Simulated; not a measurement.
Run report: AlNH3ClO, molecular dynamics (part 1 of 3)

AlNH3ClO, computed with RKS PBE0/def2-SVP.

It belongs to a series of runs on one base structure; here: dynamics from the highest image of the converged band. Figures and captions count atoms from 1; the log counts them from 0 in places.

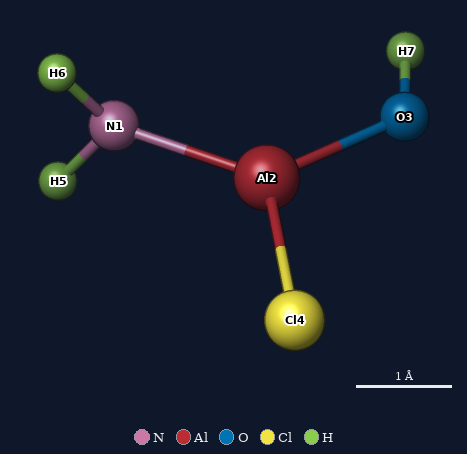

**Figure 1.** The input geometry (ball-and-stick view, seen at a tilt; atoms are numbered from 1 in the order of the input). Sticks mark near contacts.

**The input**
```yaml
crystal:
  periodic: [false, false, false]
  atoms:
    - { symbol: "N", position_ang: [-0.440784, 1.161805, 0.053481] }
    - { symbol: Al, position_ang: [-0.061345, -0.567102, -0.139605] }
    - { symbol: O, position_ang: [1.437642, -1.242264, 0.280282] }
    - { symbol: Cl, position_ang: [-1.417835, -1.975664, -0.905611] }
    - { symbol: H, position_ang: [-0.524893, 1.779272, -0.748116] }
    - { symbol: H, position_ang: [-1.081136, 1.48717, 0.77115] }
    - { symbol: H, position_ang: [2.149551, -0.711216, 0.642618] }
basis:
  gaussian: { orbitals: def2-SVP }
hamiltonian:
  xc: pbe0
md:
  timestep: 0.5
  n_steps: 200
  ensemble: nve
  temperature: 300.0
  initial_velocities: maxwell_boltzmann
  seed: 11253
```

Run on 1 thread of Arm Neoverse V1, 24 GiB of memory available, shared host.

Run as:
```bash
dft run input.yaml --threads 1 --pin off --max-ram 2048MiB --backend cpu --events-out ev --progress --plain --runs-dir out
```

**Log**
```
Engine: dft, aarch64-unknown-linux-gnu
Functional definition: PBE0
  parameter a = 0.25
  parameter kappa = 0.804
  parameter beta = 0.06672455060314922
  exchange = (1 - a)*pbe_x(kappa = kappa, mu = beta*pi^2/3) + a*exact_x
  correlation = pbe_c(beta = beta)
798 factors; integrals over basis functions are off by at most 3.7e-4 eV
mean field evaluation 1: about -22680.0802 eV, gradient 7.2e1 eV
mean field evaluation 2: about -22664.6085 eV, gradient 1.1e2 eV
mean field evaluation 4: about -22689.6721 eV, gradient 6.1e0 eV
mean field evaluation 8: about -22689.7595 eV, gradient 5.6e-2 eV
mean field -22689.75948109 eV, -833.8332812587 hartree, gradient 4.1e-5 eV, S^2 0.000000; 0 other end points of the search recorded, 0 dependent functions left out
the calculation of the forces begins
reference -22689.75950817 eV, -833.8332822539 hartree; 24, 24 occupied and 55, 55 virtual orbitals, 798 factors
md step     0: t =     0.00 fs  T =   300.0 K  F+E_penalty+E_count = -22689.75948109 eV  E_kin = 0.193890 eV  conserved = -22689.56559109 eV  (24 SCF iters)
these checks for a lower state are left out or cut short: starts, cluster_reference, orbital_swaps, neighbouring_geometries, increment
798 factors; integrals over basis functions are off by at most 3.6e-4 eV
mean field evaluation 16: about -22689.7417 eV, gradient 6.4e-1 eV
mean field -22689.75828505 eV, -833.8332373050 hartree, gradient 1.6e-5 eV, S^2 0.000000; 0 other end points of the search recorded, 0 dependent functions left out
the calculation of the forces begins
reference -22689.75831214 eV, -833.8332383004 hartree; 24, 24 occupied and 55, 55 virtual orbitals, 798 factors
md step     1: t =     0.50 fs  T =   298.2 K  F+E_penalty+E_count = -22689.75828505 eV  E_kin = 0.192711 eV  conserved = -22689.56557420 eV  (25 SCF iters)
[... from here on the SCF iterations and repeated set-up lines of each step are left out, up to the last step ...]
md step     2: t =     1.00 fs  T =   293.1 K  F+E_penalty+E_count = -22689.75496321 eV  E_kin = 0.189426 eV  conserved = -22689.56553679 eV  (25 SCF iters)
md step     3: t =     1.50 fs  T =   285.6 K  F+E_penalty+E_count = -22689.75009144 eV  E_kin = 0.184596 eV  conserved = -22689.56549534 eV  (25 SCF iters)
md step     4: t =     2.00 fs  T =   276.7 K  F+E_penalty+E_count = -22689.74431690 eV  E_kin = 0.178851 eV  conserved = -22689.56546590 eV  (23 SCF iters)
md step     5: t =     2.50 fs  T =   267.1 K  F+E_penalty+E_count = -22689.73811091 eV  E_kin = 0.172655 eV  conserved = -22689.56545633 eV  (24 SCF iters)
md step     6: t =     3.00 fs  T =   257.1 K  F+E_penalty+E_count = -22689.73164157 eV  E_kin = 0.166177 eV  conserved = -22689.56546422 eV  (24 SCF iters)
md step     7: t =     3.50 fs  T =   246.5 K  F+E_penalty+E_count = -22689.72480888 eV  E_kin = 0.159330 eV  conserved = -22689.56547890 eV  (24 SCF iters)
md step     8: t =     4.00 fs  T =   235.1 K  F+E_penalty+E_count = -22689.71740859 eV  E_kin = 0.151921 eV  conserved = -22689.56548712 eV  (25 SCF iters)
md step     9: t =     4.50 fs  T =   222.6 K  F+E_penalty+E_count = -22689.70933651 eV  E_kin = 0.143857 eV  conserved = -22689.56547922 eV  (24 SCF iters)
md step    10: t =     5.00 fs  T =   209.3 K  F+E_penalty+E_count = -22689.70073776 eV  E_kin = 0.135284 eV  conserved = -22689.56545332 eV  (25 SCF iters)
md step    11: t =     5.50 fs  T =   195.9 K  F+E_penalty+E_count = -22689.69203394 eV  E_kin = 0.126618 eV  conserved = -22689.56541638 eV  (24 SCF iters)
md step    12: t =     6.00 fs  T =   183.2 K  F+E_penalty+E_count = -22689.68381121 eV  E_kin = 0.118429 eV  conserved = -22689.56538197 eV  (23 SCF iters)
md step    13: t =     6.50 fs  T =   172.1 K  F+E_penalty+E_count = -22689.67660800 eV  E_kin = 0.111244 eV  conserved = -22689.56536442 eV  (23 SCF iters)
md step    14: t =     7.00 fs  T =   163.0 K  F+E_penalty+E_count = -22689.67069298 eV  E_kin = 0.105321 eV  conserved = -22689.56537206 eV  (23 SCF iters)
md step    15: t =     7.50 fs  T =   155.6 K  F+E_penalty+E_count = -22689.66594145 eV  E_kin = 0.100540 eV  conserved = -22689.56540186 eV  (23 SCF iters)
md step    16: t =     8.00 fs  T =   149.2 K  F+E_penalty+E_count = -22689.66188505 eV  E_kin = 0.096445 eV  conserved = -22689.56544039 eV  (24 SCF iters)
md step    17: t =     8.50 fs  T =   143.0 K  F+E_penalty+E_count = -22689.65792084 eV  E_kin = 0.092450 eV  conserved = -22689.56547044 eV  (23 SCF iters)
md step    18: t =     9.00 fs  T =   136.3 K  F+E_penalty+E_count = -22689.65357742 eV  E_kin = 0.088097 eV  conserved = -22689.56547994 eV  (23 SCF iters)
md step    19: t =     9.50 fs  T =   128.8 K  F+E_penalty+E_count = -22689.64870181 eV  E_kin = 0.083234 eV  conserved = -22689.56546783 eV  (23 SCF iters)
md step    20: t =    10.00 fs  T =   120.7 K  F+E_penalty+E_count = -22689.64347845 eV  E_kin = 0.078035 eV  conserved = -22689.56544339 eV  (25 SCF iters)
md step    21: t =    10.50 fs  T =   112.7 K  F+E_penalty+E_count = -22689.63828927 eV  E_kin = 0.072870 eV  conserved = -22689.56541971 eV  (23 SCF iters)
md step    22: t =    11.00 fs  T =   105.4 K  F+E_penalty+E_count = -22689.63350842 eV  E_kin = 0.068101 eV  conserved = -22689.56540714 eV  (23 SCF iters)
md step    23: t =    11.50 fs  T =    98.9 K  F+E_penalty+E_count = -22689.62934048 eV  E_kin = 0.063932 eV  conserved = -22689.56540862 eV  (23 SCF iters)
md step    24: t =    12.00 fs  T =    93.4 K  F+E_penalty+E_count = -22689.62577071 eV  E_kin = 0.060351 eV  conserved = -22689.56542003 eV  (23 SCF iters)
md step    25: t =    12.50 fs  T =    88.5 K  F+E_penalty+E_count = -22689.62262581 eV  E_kin = 0.057192 eV  conserved = -22689.56543361 eV  (23 SCF iters)
md step    26: t =    13.00 fs  T =    83.9 K  F+E_penalty+E_count = -22689.61969631 eV  E_kin = 0.054255 eV  conserved = -22689.56544111 eV  (24 SCF iters)
md step    27: t =    13.50 fs  T =    79.6 K  F+E_penalty+E_count = -22689.61686435 eV  E_kin = 0.051427 eV  conserved = -22689.56543725 eV  (23 SCF iters)
md step    28: t =    14.00 fs  T =    75.5 K  F+E_penalty+E_count = -22689.61418942 eV  E_kin = 0.048769 eV  conserved = -22689.56542086 eV  (23 SCF iters)
md step    29: t =    14.50 fs  T =    72.0 K  F+E_penalty+E_count = -22689.61192658 eV  E_kin = 0.046531 eV  conserved = -22689.56539577 eV  (23 SCF iters)
md step    30: t =    15.00 fs  T =    69.8 K  F+E_penalty+E_count = -22689.61046548 eV  E_kin = 0.045095 eV  conserved = -22689.56537008 eV  (23 SCF iters)
md step    31: t =    15.50 fs  T =    69.4 K  F+E_penalty+E_count = -22689.61020287 eV  E_kin = 0.044849 eV  conserved = -22689.56535341 eV  (23 SCF iters)
md step    32: t =    16.00 fs  T =    71.2 K  F+E_penalty+E_count = -22689.61139400 eV  E_kin = 0.046042 eV  conserved = -22689.56535240 eV  (23 SCF iters)
md step    33: t =    16.50 fs  T =    75.3 K  F+E_penalty+E_count = -22689.61405199 eV  E_kin = 0.048685 eV  conserved = -22689.56536683 eV  (23 SCF iters)
md step    34: t =    17.00 fs  T =    81.3 K  F+E_penalty+E_count = -22689.61795149 eV  E_kin = 0.052562 eV  conserved = -22689.56538965 eV  (23 SCF iters)
md step    35: t =    17.50 fs  T =    88.7 K  F+E_penalty+E_count = -22689.62273560 eV  E_kin = 0.057324 eV  conserved = -22689.56541130 eV  (23 SCF iters)
md step    36: t =    18.00 fs  T =    96.9 K  F+E_penalty+E_count = -22689.62806101 eV  E_kin = 0.062635 eV  conserved = -22689.56542552 eV  (23 SCF iters)
md step    37: t =    18.50 fs  T =   105.6 K  F+E_penalty+E_count = -22689.63369439 eV  E_kin = 0.068262 eV  conserved = -22689.56543226 eV  (24 SCF iters)
md step    38: t =    19.00 fs  T =   114.6 K  F+E_penalty+E_count = -22689.63951636 eV  E_kin = 0.074080 eV  conserved = -22689.56543622 eV  (24 SCF iters)
md step    39: t =    19.50 fs  T =   123.8 K  F+E_penalty+E_count = -22689.64545592 eV  E_kin = 0.080014 eV  conserved = -22689.56544204 eV  (24 SCF iters)
md step    40: t =    20.00 fs  T =   133.0 K  F+E_penalty+E_count = -22689.65141997 eV  E_kin = 0.085968 eV  conserved = -22689.56545150 eV  (24 SCF iters)
md step    41: t =    20.50 fs  T =   142.0 K  F+E_penalty+E_count = -22689.65726479 eV  E_kin = 0.091802 eV  conserved = -22689.56546324 eV  (23 SCF iters)
md step    42: t =    21.00 fs  T =   150.6 K  F+E_penalty+E_count = -22689.66281377 eV  E_kin = 0.097339 eV  conserved = -22689.56547473 eV  (25 SCF iters)
md step    43: t =    21.50 fs  T =   158.5 K  F+E_penalty+E_count = -22689.66789446 eV  E_kin = 0.102410 eV  conserved = -22689.56548396 eV  (23 SCF iters)
md step    44: t =    22.00 fs  T =   165.4 K  F+E_penalty+E_count = -22689.67236884 eV  E_kin = 0.106879 eV  conserved = -22689.56548983 eV  (24 SCF iters)
md step    45: t =    22.50 fs  T =   171.2 K  F+E_penalty+E_count = -22689.67615110 eV  E_kin = 0.110660 eV  conserved = -22689.56549138 eV  (23 SCF iters)
md step    46: t =    23.00 fs  T =   176.0 K  F+E_penalty+E_count = -22689.67922209 eV  E_kin = 0.113735 eV  conserved = -22689.56548741 eV  (24 SCF iters)
md step    47: t =    23.50 fs  T =   179.7 K  F+E_penalty+E_count = -22689.68164651 eV  E_kin = 0.116170 eV  conserved = -22689.56547698 eV  (24 SCF iters)
md step    48: t =    24.00 fs  T =   182.8 K  F+E_penalty+E_count = -22689.68358522 eV  E_kin = 0.118125 eV  conserved = -22689.56546070 eV  (23 SCF iters)
md step    49: t =    24.50 fs  T =   185.4 K  F+E_penalty+E_count = -22689.68528513 eV  E_kin = 0.119844 eV  conserved = -22689.56544122 eV  (23 SCF iters)
md step    50: t =    25.00 fs  T =   188.2 K  F+E_penalty+E_count = -22689.68703805 eV  E_kin = 0.121615 eV  conserved = -22689.56542282 eV  (23 SCF iters)
md step    51: t =    25.50 fs  T =   191.4 K  F+E_penalty+E_count = -22689.68911764 eV  E_kin = 0.123708 eV  conserved = -22689.56540956 eV  (23 SCF iters)
md step    52: t =    26.00 fs  T =   195.4 K  F+E_penalty+E_count = -22689.69171971 eV  E_kin = 0.126316 eV  conserved = -22689.56540372 eV  (23 SCF iters)
md step    53: t =    26.50 fs  T =   200.4 K  F+E_penalty+E_count = -22689.69492839 eV  E_kin = 0.129523 eV  conserved = -22689.56540543 eV  (23 SCF iters)
md step    54: t =    27.00 fs  T =   206.3 K  F+E_penalty+E_count = -22689.69871568 eV  E_kin = 0.133303 eV  conserved = -22689.56541296 eV  (23 SCF iters)
md step    55: t =    27.50 fs  T =   212.8 K  F+E_penalty+E_count = -22689.70296956 eV  E_kin = 0.137546 eV  conserved = -22689.56542319 eV  (23 SCF iters)
md step    56: t =    28.00 fs  T =   219.9 K  F+E_penalty+E_count = -22689.70754255 eV  E_kin = 0.142110 eV  conserved = -22689.56543262 eV  (24 SCF iters)
md step    57: t =    28.50 fs  T =   227.2 K  F+E_penalty+E_count = -22689.71230794 eV  E_kin = 0.146870 eV  conserved = -22689.56543790 eV  (24 SCF iters)
md step    58: t =    29.00 fs  T =   234.8 K  F+E_penalty+E_count = -22689.71720683 eV  E_kin = 0.151769 eV  conserved = -22689.56543816 eV  (25 SCF iters)
md step    59: t =    29.50 fs  T =   242.6 K  F+E_penalty+E_count = -22689.72225892 eV  E_kin = 0.156823 eV  conserved = -22689.56543547 eV  (25 SCF iters)
md step    60: t =    30.00 fs  T =   250.8 K  F+E_penalty+E_count = -22689.72752384 eV  E_kin = 0.162089 eV  conserved = -22689.56543470 eV  (25 SCF iters)
md step    61: t =    30.50 fs  T =   259.3 K  F+E_penalty+E_count = -22689.73302148 eV  E_kin = 0.167580 eV  conserved = -22689.56544116 eV  (23 SCF iters)
md step    62: t =    31.00 fs  T =   268.0 K  F+E_penalty+E_count = -22689.73864714 eV  E_kin = 0.173190 eV  conserved = -22689.56545744 eV  (25 SCF iters)
md step    63: t =    31.50 fs  T =   276.4 K  F+E_penalty+E_count = -22689.74412901 eV  E_kin = 0.178647 eV  conserved = -22689.56548160 eV  (24 SCF iters)
md step    64: t =    32.00 fs  T =   284.0 K  F+E_penalty+E_count = -22689.74906033 eV  E_kin = 0.183554 eV  conserved = -22689.56550676 eV  (26 SCF iters)
md step    65: t =    32.50 fs  T =   290.1 K  F+E_penalty+E_count = -22689.75300882 eV  E_kin = 0.187485 eV  conserved = -22689.56552362 eV  (24 SCF iters)
md step    66: t =    33.00 fs  T =   294.2 K  F+E_penalty+E_count = -22689.75566445 eV  E_kin = 0.190140 eV  conserved = -22689.56552468 eV  (24 SCF iters)
md step    67: t =    33.50 fs  T =   296.2 K  F+E_penalty+E_count = -22689.75696044 eV  E_kin = 0.191452 eV  conserved = -22689.56550828 eV  (24 SCF iters)
md step    68: t =    34.00 fs  T =   296.5 K  F+E_penalty+E_count = -22689.75710370 eV  E_kin = 0.191623 eV  conserved = -22689.56548035 eV  (24 SCF iters)
md step    69: t =    34.50 fs  T =   295.6 K  F+E_penalty+E_count = -22689.75648984 eV  E_kin = 0.191038 eV  conserved = -22689.56545197 eV  (24 SCF iters)
md step    70: t =    35.00 fs  T =   294.1 K  F+E_penalty+E_count = -22689.75553875 eV  E_kin = 0.190105 eV  conserved = -22689.56543372 eV  (24 SCF iters)
md step    71: t =    35.50 fs  T =   292.6 K  F+E_penalty+E_count = -22689.75453519 eV  E_kin = 0.189105 eV  conserved = -22689.56543005 eV  (24 SCF iters)
md step    72: t =    36.00 fs  T =   291.1 K  F+E_penalty+E_count = -22689.75355999 eV  E_kin = 0.188123 eV  conserved = -22689.56543710 eV  (25 SCF iters)
md step    73: t =    36.50 fs  T =   289.5 K  F+E_penalty+E_count = -22689.75254492 eV  E_kin = 0.187099 eV  conserved = -22689.56544544 eV  (23 SCF iters)
md step    74: t =    37.00 fs  T =   287.7 K  F+E_penalty+E_count = -22689.75141087 eV  E_kin = 0.185965 eV  conserved = -22689.56544592 eV  (24 SCF iters)
md step    75: t =    37.50 fs  T =   285.9 K  F+E_penalty+E_count = -22689.75020248 eV  E_kin = 0.184768 eV  conserved = -22689.56543480 eV  (25 SCF iters)
md step    76: t =    38.00 fs  T =   284.3 K  F+E_penalty+E_count = -22689.74914113 eV  E_kin = 0.183726 eV  conserved = -22689.56541538 eV  (24 SCF iters)
md step    77: t =    38.50 fs  T =   283.4 K  F+E_penalty+E_count = -22689.74857015 eV  E_kin = 0.183174 eV  conserved = -22689.56539591 eV  (25 SCF iters)
md step    78: t =    39.00 fs  T =   283.8 K  F+E_penalty+E_count = -22689.74882329 eV  E_kin = 0.183438 eV  conserved = -22689.56538544 eV  (24 SCF iters)
md step    79: t =    39.50 fs  T =   285.8 K  F+E_penalty+E_count = -22689.75008044 eV  E_kin = 0.184690 eV  conserved = -22689.56538995 eV  (24 SCF iters)
md step    80: t =    40.00 fs  T =   289.1 K  F+E_penalty+E_count = -22689.75227386 eV  E_kin = 0.186865 eV  conserved = -22689.56540918 eV  (24 SCF iters)
md step    81: t =    40.50 fs  T =   293.4 K  F+E_penalty+E_count = -22689.75508754 eV  E_kin = 0.189650 eV  conserved = -22689.56543722 eV  (24 SCF iters)
md step    82: t =    41.00 fs  T =   298.0 K  F+E_penalty+E_count = -22689.75805235 eV  E_kin = 0.192588 eV  conserved = -22689.56546401 eV  (24 SCF iters)
md step    83: t =    41.50 fs  T =   302.1 K  F+E_penalty+E_count = -22689.76070551 eV  E_kin = 0.195226 eV  conserved = -22689.56547955 eV  (24 SCF iters)
md step    84: t =    42.00 fs  T =   305.2 K  F+E_penalty+E_count = -22689.76274908 eV  E_kin = 0.197270 eV  conserved = -22689.56547869 eV  (24 SCF iters)
md step    85: t =    42.50 fs  T =   307.4 K  F+E_penalty+E_count = -22689.76413323 eV  E_kin = 0.198669 eV  conserved = -22689.56546432 eV  (23 SCF iters)
md step    86: t =    43.00 fs  T =   308.8 K  F+E_penalty+E_count = -22689.76501764 eV  E_kin = 0.199571 eV  conserved = -22689.56544639 eV  (26 SCF iters)
md step    87: t =    43.50 fs  T =   309.7 K  F+E_penalty+E_count = -22689.76562639 eV  E_kin = 0.200190 eV  conserved = -22689.56543647 eV  (30 SCF iters)
md step    88: t =    44.00 fs  T =   310.4 K  F+E_penalty+E_count = -22689.76607875 eV  E_kin = 0.200638 eV  conserved = -22689.56544079 eV  (30 SCF iters)
md step    89: t =    44.50 fs  T =   310.8 K  F+E_penalty+E_count = -22689.76630107 eV  E_kin = 0.200845 eV  conserved = -22689.56545593 eV  (30 SCF iters)
md step    90: t =    45.00 fs  T =   310.4 K  F+E_penalty+E_count = -22689.76608067 eV  E_kin = 0.200610 eV  conserved = -22689.56547094 eV  (30 SCF iters)
md step    91: t =    45.50 fs  T =   309.1 K  F+E_penalty+E_count = -22689.76523107 eV  E_kin = 0.199757 eV  conserved = -22689.56547403 eV  (30 SCF iters)
md step    92: t =    46.00 fs  T =   306.8 K  F+E_penalty+E_count = -22689.76376816 eV  E_kin = 0.198309 eV  conserved = -22689.56545937 eV  (30 SCF iters)
md step    93: t =    46.50 fs  T =   304.1 K  F+E_penalty+E_count = -22689.76199362 eV  E_kin = 0.196564 eV  conserved = -22689.56542999 eV  (30 SCF iters)
md step    94: t =    47.00 fs  T =   301.8 K  F+E_penalty+E_count = -22689.76044221 eV  E_kin = 0.195047 eV  conserved = -22689.56539556 eV  (30 SCF iters)
md step    95: t =    47.50 fs  T =   300.7 K  F+E_penalty+E_count = -22689.75972449 eV  E_kin = 0.194357 eV  conserved = -22689.56536764 eV  (30 SCF iters)
md step    96: t =    48.00 fs  T =   301.7 K  F+E_penalty+E_count = -22689.76033996 eV  E_kin = 0.194985 eV  conserved = -22689.56535454 eV  (30 SCF iters)
md step    97: t =    48.50 fs  T =   305.1 K  F+E_penalty+E_count = -22689.76253784 eV  E_kin = 0.197179 eV  conserved = -22689.56535899 eV  (30 SCF iters)
md step    98: t =    49.00 fs  T =   310.8 K  F+E_penalty+E_count = -22689.76627057 eV  E_kin = 0.200893 eV  conserved = -22689.56537726 eV  (30 SCF iters)
md step    99: t =    49.50 fs  T =   318.5 K  F+E_penalty+E_count = -22689.77125009 eV  E_kin = 0.205849 eV  conserved = -22689.56540103 eV  (30 SCF iters)
md step   100: t =    50.00 fs  T =   327.5 K  F+E_penalty+E_count = -22689.77707838 eV  E_kin = 0.211657 eV  conserved = -22689.56542093 eV  (30 SCF iters)
md step   101: t =    50.50 fs  T =   337.3 K  F+E_penalty+E_count = -22689.78339684 eV  E_kin = 0.217966 eV  conserved = -22689.56543068 eV  (30 SCF iters)
md step   102: t =    51.00 fs  T =   347.5 K  F+E_penalty+E_count = -22689.78998821 eV  E_kin = 0.224558 eV  conserved = -22689.56543039 eV  (30 SCF iters)
md step   103: t =    51.50 fs  T =   358.0 K  F+E_penalty+E_count = -22689.79678236 eV  E_kin = 0.231356 eV  conserved = -22689.56542671 eV  (30 SCF iters)
md step   104: t =    52.00 fs  T =   368.8 K  F+E_penalty+E_count = -22689.80376436 eV  E_kin = 0.238335 eV  conserved = -22689.56542908 eV  (27 SCF iters)
md step   105: t =    52.50 fs  T =   379.7 K  F+E_penalty+E_count = -22689.81084185 eV  E_kin = 0.245398 eV  conserved = -22689.56544387 eV  (30 SCF iters)
md step   106: t =    53.00 fs  T =   390.4 K  F+E_penalty+E_count = -22689.81775961 eV  E_kin = 0.252290 eV  conserved = -22689.56546988 eV  (30 SCF iters)
```

Run time: the PBE0/def2-SVP dynamics run behind this (7 atoms in its input) took 9.2 min of wall time on one thread of Arm Neoverse V1. The machine was shared, so the time is rough. The program was a development build.
